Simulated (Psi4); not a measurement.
CH₇AlSi: energy and gradient calculation

CH₇AlSi, multiplicity 3, SMILES [CH3][AlH][SiH3], computed with PBE0/cc-pVDZ, UKS (Psi4 1.11).

The geometry is that of the parent species in another charge or spin state. The geometry comes from this level: PBE0-D4/def2-TZVP.

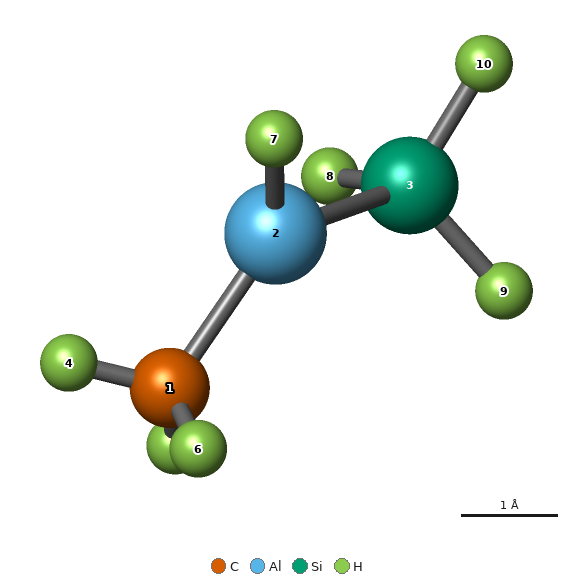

**Figure 1.** The structure as given in the input (ball-and-stick view, seen at a tilt; atoms are numbered from 1 in the order of the input). Sticks mark near contacts. Bond lengths as drawn: Al–C 1.95 Å, Al–H 1.59 Å, Al–Si 2.46 Å, C–H 1.09 to 1.10 Å and H–Si 1.49 Å.

### The input (job.py)
```python
import psi4

psi4.set_memory('2200 MB')
psi4.set_num_threads(1)
psi4.core.set_output_file('psi4.out', False)

with open('ch7alsi.xyz') as f:
    atoms = ''.join(f.readlines()[2:])
molecule = psi4.geometry('0 3\n' + atoms + 'symmetry c1')

options = {'basis': 'cc-pVDZ', 'reference': 'uks', 'puream': True, 'e_convergence': 1e-09, 'd_convergence': 1e-08, 'scf_type': 'pk', 'dft_radial_points': 99, 'dft_spherical_points': 590, 'maxiter': 100}
psi4.set_options(options)

result = psi4.gradient("pbe0")
print('gradient / Eh bohr^-1')
print(result.np.round(6))
for k, v in sorted(psi4.core.scalar_variables().items()):
    print(f'{k:45s} {v:18.10f}')
```

### File ch7alsi.xyz
```
10
CH7AlSi
C     -1.428400     0.967200    -0.792400
Al     0.409100     0.309500    -0.720900
Si     1.161700    -1.107300     1.145400
H     -1.909200     0.659300    -1.727500
H     -2.050600     0.624100     0.036600
H     -1.438000     2.063000    -0.790400
H      1.416900     0.709200    -1.887700
H      0.334900    -2.347600     1.241000
H      1.000200    -0.395000     2.448500
H      2.586600    -1.533600     1.050400
```

Hardware: 1 thread of Intel Xeon (Granite Rapids), 32 GiB of memory available, shared host.

Command:
```bash
python job.py
```

### The program's output
```
gradient() will perform analytic gradient computation.

   => Loading Basis Set <=

    Name: CC-PVDZ
    Role: ORBITAL
    Keyword: BASIS

         ---------------------------------------------------------
                                   SCF
                              UKS Reference
                        1 Threads,   2098 MiB Core
         ---------------------------------------------------------

  ==> Geometry <==

    Molecular point group: c1
    Full point group: C1

    Geometry (in Angstrom), charge = 0, multiplicity = 3:

       Center              X                  Y                   Z               Mass
    ------------   -----------------  -----------------  -----------------  -----------------
         C           -1.784261729911     1.119118639622    -0.839131947114    12.000000000000
         AL           0.053238270089     0.461418639622    -0.767631947114    26.981538530000
         SI           0.805838270089    -0.955381360378     1.098668052886    27.976926534650
         H           -2.265061729911     0.811218639622    -1.774231947114     1.007825032230
         H           -2.406461729911     0.776018639622    -0.010131947114     1.007825032230
         H           -1.793861729911     2.214918639622    -0.837131947114     1.007825032230
         H            1.061038270089     0.861118639622    -1.934431947114     1.007825032230
         H           -0.020961729911    -2.195681360378     1.194268052886     1.007825032230
         H            0.644338270089    -0.243081360378     2.401768052886     1.007825032230
         H            2.230738270089    -1.381681360378     1.003668052886     1.007825032230

  Running in c1 symmetry.

  Rotational constants: A =      0.53044  B =      0.09159  C =      0.08144 [cm^-1]
  Rotational constants: A =  15902.23897  B =   2745.71553  C =   2441.57726 [MHz]
  Nuclear repulsion =  127.815678252016326

  Charge       = 0
  Multiplicity = 3
  Electrons    = 40
  Nalpha       = 21
  Nbeta        = 19

  ==> Algorithm <==

  SCF Algorithm Type is PK.
  DIIS enabled.
  MOM disabled.
  Fractional occupation disabled.
  Guess Type is SAD.
  Energy threshold   = 1.00e-09
  Density threshold  = 1.00e-08
  Integral threshold = 1.00e-12

  ==> Primary Basis <==

  Basis Set: CC-PVDZ
    Blend: CC-PVDZ
    Number of shells: 43
    Number of basis functions: 85
    Number of Cartesian functions: 88
    Spherical Harmonics?: true
    Max angular momentum: 2

  ==> DFT Potential <==

   => LibXC <=

    Version 7.1.2

   => Composite Functional: PBE0 <=

    PBE0 Hyb-GGA Exchange-Correlation Functional

    Deriv               =              1
    GGA                 =           TRUE
    Meta                =          FALSE

    Exchange Hybrid     =           TRUE
    MP2 Hybrid          =          FALSE

   => Exchange Functionals <=

    0.7500   Perdew, Burke & Ernzerhof

   => Exact (HF) Exchange <=

    0.2500               HF

   => Correlation Functionals <=

    1.0000   Perdew, Burke & Ernzerhof

   => LibXC Density Thresholds  <==

    XC_HYB_GGA_XC_PBEH:  1.00E-15

   => Molecular Quadrature <=

    Radial Scheme          =       TREUTLER
    Pruning Scheme         =           NONE
    Nuclear Scheme         =       TREUTLER

    Blocking Scheme        =         OCTREE
    BS radius alpha        =              1
    Pruning alpha          =              1
    Radial Points          =             99
    Spherical Points       =            590
    Total Points           =         555283
    Total Blocks           =           3933
    Max Points             =            256
    Max Functions          =             85
    Weights Tolerance      =       1.00E-15

  ==> Integral Setup <==

  Using in-core PK algorithm.
   Calculation information:
      Number of atoms:                  10
      Number of AO shells:              43
      Number of primitives:            157
      Number of atomic orbitals:        88
      Number of basis functions:        85

      Integral cutoff                 1.00e-12
      Number of threads:                 1

  Performing in-core PK
  Using 13362680 doubles for integral storage.
  We computed 414885 shell quartets total.
  Whereas there are 447931 unique shell quartets.

  ==> DiskJK: Disk-Based J/K Matrices <==

    J tasked:                  Yes
    K tasked:                  Yes
    wK tasked:                  No
    Memory [MiB]:              443
    Schwarz Cutoff:          1E-12

  Cached 100.0% of DFT collocation blocks in 1.103 [GiB].

  Minimum eigenvalue in the overlap matrix is 9.6436648562E-03.
  Reciprocal condition number of the overlap matrix is 1.8676272814E-03.
    Using symmetric orthogonalization.

  ==> Pre-Iterations <==

  SCF Guess: Superposition of Atomic Densities via on-the-fly atomic UHF (no occupation information).

   -------------------------
    Irrep   Nso     Nmo
   -------------------------
     A         85      85
   -------------------------
    Total      85      85
   -------------------------

  ==> Iterations <==

                        Total Energy        Delta E     RMS |[F,P]|

   @UKS iter SAD:  -573.20434341323710   -5.73204e+02   0.00000e+00
   @UKS iter   1:  -573.53720718599720   -3.32864e-01   7.82427e-03 DIIS/ADIIS
   @UKS iter   2:  -573.14057874973321    3.96628e-01   1.05409e-02 DIIS/ADIIS
   @UKS iter   3:  -573.75839307921126   -6.17814e-01   1.95959e-03 DIIS/ADIIS
   @UKS iter   4:  -573.78562636076185   -2.72333e-02   5.33809e-04 DIIS/ADIIS
   @UKS iter   5:  -573.78762729792334   -2.00094e-03   2.20559e-04 DIIS/ADIIS
   @UKS iter   6:  -573.78802217946281   -3.94882e-04   4.89308e-05 DIIS
   @UKS iter   7:  -573.78808115852576   -5.89791e-05   2.92362e-05 DIIS
   @UKS iter   8:  -573.78809987454258   -1.87160e-05   1.53158e-05 DIIS
   @UKS iter   9:  -573.78810590142939   -6.02689e-06   7.47732e-06 DIIS
   @UKS iter  10:  -573.78810720174079   -1.30031e-06   3.71745e-06 DIIS
   @UKS iter  11:  -573.78810745947362   -2.57733e-07   1.18327e-06 DIIS
   @UKS iter  12:  -573.78810748494811   -2.54745e-08   3.51487e-07 DIIS
   @UKS iter  13:  -573.78810748677688   -1.82877e-09   9.44996e-08 DIIS
   @UKS iter  14:  -573.78810748692763   -1.50749e-10   2.42116e-08 DIIS
   @UKS iter  15:  -573.78810748693490   -7.27596e-12   7.66083e-09 DIIS
  Energy and wave function converged.

  ==> Post-Iterations <==

   Electrons on quadrature grid:
      Nalpha   =   20.9999991986 ; deviation = -8.014e-07
      Nbeta    =   18.9999998252 ; deviation = -1.748e-07
      Ntotal   =   39.9999990238 ; deviation = -9.762e-07

   @Spin Contamination Metric:   3.291479115E-03
   @S^2 Expected:                2.000000000E+00
   @S^2 Observed:                2.003291479E+00
   @S   Expected:                1.000000000E+00
   @S   Observed:                1.000000000E+00

    Orbital Energies [Eh]
    ---------------------

    Alpha Occupied:

       1A    -66.314561     2A    -56.153617     3A    -10.221196
       4A     -5.384255     5A     -4.172836     6A     -3.722810
       7A     -3.716014     8A     -3.715515     9A     -2.705323
      10A     -2.704123    11A     -2.698446    12A     -0.707161
      13A     -0.596426    14A     -0.425769    15A     -0.414022
      16A     -0.408885    17A     -0.389920    18A     -0.388699
      19A     -0.320511    20A     -0.304927    21A     -0.141424

    Alpha Virtual:

      22A     -0.009851    23A      0.001485    24A      0.035635
      25A      0.052511    26A      0.061839    27A      0.115393
      28A      0.132908    29A      0.134461    30A      0.137733
      31A      0.175425    32A      0.203852    33A      0.209598
      34A      0.238029    35A      0.246828    36A      0.261455
      37A      0.278069    38A      0.289089    39A      0.310228
      40A      0.363728    41A      0.395128    42A      0.431224
      43A      0.446157    44A      0.453997    45A      0.455007
      46A      0.467637    47A      0.502603    48A      0.550889
      49A      0.563220    50A      0.580647    51A      0.651645
      52A      0.672681    53A      0.681871    54A      0.745740
      55A      0.784407    56A      0.841974    57A      0.862754
      58A      0.873665    59A      1.075201    60A      1.110993
      61A      1.143174    62A      1.217304    63A      1.340781
      64A      1.360891    65A      1.433459    66A      1.436646
      67A      1.501930    68A      1.518723    69A      1.554392
      70A      1.602045    71A      1.636023    72A      1.651330
      73A      1.685650    74A      1.710176    75A      1.754784
      76A      1.832551    77A      1.864075    78A      1.957547
      79A      1.973225    80A      1.985082    81A      2.119114
      82A      2.133059    83A      2.446554    84A      2.470801
      85A      2.479532

    Beta Occupied:

       1A    -66.312503     2A    -56.150949     3A    -10.219715
       4A     -5.381510     5A     -4.169113     6A     -3.715029
       7A     -3.714551     8A     -3.714020     9A     -2.699737
      10A     -2.696696    11A     -2.696025    12A     -0.700764
      13A     -0.567954    14A     -0.410815    15A     -0.403381
      16A     -0.383969    17A     -0.380125    18A     -0.373574
      19A     -0.289440

    Beta Virtual:

      20A     -0.204453    21A     -0.031456    22A      0.012568
      23A      0.037121    24A      0.062275    25A      0.065719
      26A      0.074350    27A      0.126903    28A      0.140487
      29A      0.141233    30A      0.145315    31A      0.212582
      32A      0.218262    33A      0.248069    34A      0.258487
      35A      0.262962    36A      0.277195    37A      0.301356
      38A      0.314836    39A      0.320108    40A      0.383299
      41A      0.414541    42A      0.453466    43A      0.456453
      44A      0.465454    45A      0.476740    46A      0.481655
      47A      0.522749    48A      0.560764    49A      0.581255
      50A      0.587902    51A      0.667716    52A      0.676737
      53A      0.685754    54A      0.751321    55A      0.806516
      56A      0.855690    57A      0.879187    58A      0.884292
      59A      1.083645    60A      1.119057    61A      1.147773
      62A      1.225128    63A      1.354333    64A      1.370264
      65A      1.435551    66A      1.450989    67A      1.511099
      68A      1.529061    69A      1.562136    70A      1.611925
      71A      1.646655    72A      1.655650    73A      1.688339
      74A      1.716367    75A      1.760345    76A      1.842385
      77A      1.874403    78A      1.970047    79A      1.980976
      80A      1.989613    81A      2.121390    82A      2.136526
      83A      2.449903    84A      2.474250    85A      2.481169

    Final Occupation by Irrep:
              A
    DOCC [    19 ]
    SOCC [     2 ]
    NA   [    21 ]
    NB   [    19 ]

  @UKS Final Energy:  -573.78810748693490

   => Energetics <=

    Nuclear Repulsion Energy =            127.8156782520163262
    One-Electron Energy =               -1047.2804255339551673
    Two-Electron Energy =                 381.3940141631170491
    DFT Exchange-Correlation Energy =     -35.7173743681132052
    Empirical Dispersion Energy =           0.0000000000000000
    VV10 Nonlocal Energy =                  0.0000000000000000
    Total Energy =                       -573.7881074869349050

  UHF NO Occupations:
  HONO-2 :   19  A 1.9990327
  HONO-1 :   20  A 1.0000000
  HONO-0 :   21  A 1.0000000
  LUNO+0 :   22  A 0.0009673
  LUNO+1 :   23  A 0.0003290
  LUNO+2 :   24  A 0.0001517
  LUNO+3 :   25  A 0.0001055

Computation Completed

Properties will be evaluated at   0.000000,   0.000000,   0.000000 [a0]

Properties computed using the SCF density matrix

 Multipole Moments:

 ------------------------------------------------------------------------------------
     Multipole            Electronic (a.u.)      Nuclear  (a.u.)        Total (a.u.)
 ------------------------------------------------------------------------------------

 L = 1.  Multiply by 2.5417464519 to convert [e a0] to [Debye]
 Dipole X            :          2.2364842           -2.4225707           -0.1860865
 Dipole Y            :         -0.6536375            0.3413707           -0.3122668
 Dipole Z            :         -0.1691515            0.7769082            0.6077568
 Magnitude           :                                                    0.7081716

 ------------------------------------------------------------------------------------

	total time  =         25 seconds =       0.42 minutes

         ------------------------------------------------------------
                                   SCF GRAD
         ------------------------------------------------------------

  ==> Geometry <==

    Molecular point group: c1
    Full point group: C1

    Geometry (in Angstrom), charge = 0, multiplicity = 3:

       Center              X                  Y                   Z               Mass
    ------------   -----------------  -----------------  -----------------  -----------------
         C           -1.784261729911     1.119118639622    -0.839131947114    12.000000000000
         AL           0.053238270089     0.461418639622    -0.767631947114    26.981538530000
         SI           0.805838270089    -0.955381360378     1.098668052886    27.976926534650
         H           -2.265061729911     0.811218639622    -1.774231947114     1.007825032230
         H           -2.406461729911     0.776018639622    -0.010131947114     1.007825032230
         H           -1.793861729911     2.214918639622    -0.837131947114     1.007825032230
         H            1.061038270089     0.861118639622    -1.934431947114     1.007825032230
         H           -0.020961729911    -2.195681360378     1.194268052886     1.007825032230
         H            0.644338270089    -0.243081360378     2.401768052886     1.007825032230
         H            2.230738270089    -1.381681360378     1.003668052886     1.007825032230

  Nuclear repulsion =  127.815678252016326

  ==> Basis Set <==

  Basis Set: CC-PVDZ
    Blend: CC-PVDZ
    Number of shells: 43
    Number of basis functions: 85
    Number of Cartesian functions: 88
    Spherical Harmonics?: true
    Max angular momentum: 2

  ==> DirectJKGrad: Integral-Direct SCF Gradients <==

    Gradient:                    1
    J tasked:                  Yes
    K tasked:                  Yes
    wK tasked:                  No
    Integrals threads:           1
    Schwarz Cutoff:          1E-12

  ==> DFT Potential <==

   => LibXC <=

    Version 7.1.2

   => Composite Functional: PBE0 <=

    PBE0 Hyb-GGA Exchange-Correlation Functional

    Deriv               =              1
    GGA                 =           TRUE
    Meta                =          FALSE

    Exchange Hybrid     =           TRUE
    MP2 Hybrid          =          FALSE

   => Exchange Functionals <=

    0.7500   Perdew, Burke & Ernzerhof

   => Exact (HF) Exchange <=

    0.2500               HF

   => Correlation Functionals <=

    1.0000   Perdew, Burke & Ernzerhof

   => LibXC Density Thresholds  <==

    XC_HYB_GGA_XC_PBEH:  1.00E-15

   => Molecular Quadrature <=

    Radial Scheme          =       TREUTLER
    Pruning Scheme         =           NONE
    Nuclear Scheme         =       TREUTLER

    Blocking Scheme        =         OCTREE
    BS radius alpha        =              1
    Pruning alpha          =              1
    Radial Points          =             99
    Spherical Points       =            590
    Total Points           =         555283
    Total Blocks           =           3933
    Max Points             =            256
    Max Functions          =             85
    Weights Tolerance      =       1.00E-15

  -Total Gradient:
     Atom            X                  Y                   Z
    ------   -----------------  -----------------  -----------------
       1        0.012907336208    -0.000142601235    -0.007953064459
       2       -0.002017545573    -0.014118608881     0.024411785697
       3       -0.006798130107     0.013889000231    -0.018870061892
       4       -0.001031374242     0.006600510012     0.004337136904
       5        0.005518949427     0.000780490882    -0.003790768315
       6       -0.004501226500    -0.005040992061    -0.003338267750
       7       -0.010054946818     0.005337197523    -0.003287600860
       8        0.006096066998     0.002672076256     0.002552827503
       9        0.003144256538    -0.005634057531    -0.002839567692
      10       -0.003265220304    -0.004344646027     0.008781146326

	total time  =         13 seconds =       0.22 minutes
```

### Standard output
```
gradient / Eh bohr^-1
[[ 0.012907 -0.000143 -0.007953]
 [-0.002018 -0.014119  0.024412]
 [-0.006798  0.013889 -0.01887 ]
 [-0.001031  0.006601  0.004337]
 [ 0.005519  0.00078  -0.003791]
 [-0.004501 -0.005041 -0.003338]
 [-0.010055  0.005337 -0.003288]
 [ 0.006096  0.002672  0.002553]
 [ 0.003144 -0.005634 -0.00284 ]
 [-0.003265 -0.004345  0.008781]]
CURRENT ENERGY                                   -573.7881074869
CURRENT REFERENCE ENERGY                         -573.7881074869
DD SOLVATION ENERGY                                 0.0000000000
DFT FUNCTIONAL TOTAL ENERGY                      -573.7881074869
DFT TOTAL ENERGY                                 -573.7881074869
DFT VV10 ENERGY                                     0.0000000000
DFT XC ENERGY                                     -35.7173743681
GRID ELECTRONS ALPHA                               20.9999991986
GRID ELECTRONS BETA                                18.9999998252
GRID ELECTRONS TOTAL                               39.9999990238
NUCLEAR REPULSION ENERGY                          127.8156782520
ONE-ELECTRON ENERGY                             -1047.2804255340
PCM POLARIZATION ENERGY                             0.0000000000
PE ENERGY                                           0.0000000000
SCF ITERATION ENERGY                             -573.7881074869
SCF ITERATIONS                                     15.0000000000
SCF TOTAL ENERGY                                 -573.7881074869
TWO-ELECTRON ENERGY                               381.3940141631
XC GRID RADIAL POINTS                              99.0000000000
XC GRID SPHERICAL POINTS                          590.0000000000
XC GRID TOTAL POINTS                           555283.0000000000
```

### Results in brief

```tsv
quantity	value
outcome	converged
total energy	−573.788107 hartree
basis functions	85
largest force	1.454 eV/Å
⟨S²⟩	2.003
dipole moment	1.80 D
wall time	39 s
peak memory	1.6 GiB
```
